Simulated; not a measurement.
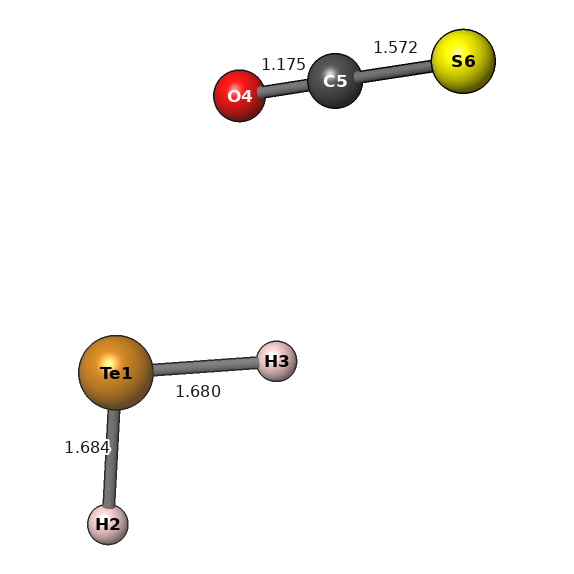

The numbers beside the sticks are distances in Å. Sticks don't show bond order. The computed structure is the end point of a PBE-D4/def2-SVP optimisation. No frequency run is at hand to confirm it as a minimum.

Assign a bond order to each marked bond.

Answer. Te1–H2 single; Te1–H3 single; O4–C5 double; C5–S6 double.

Write the SMILES.

Answer. O=C=S.[TeH2]

Cost: the run behind this (6 atoms in its input) took 3.6 s of wall time on 4 threads of Intel Xeon 6975P-C. The host was shared with other jobs. The program was a development build.
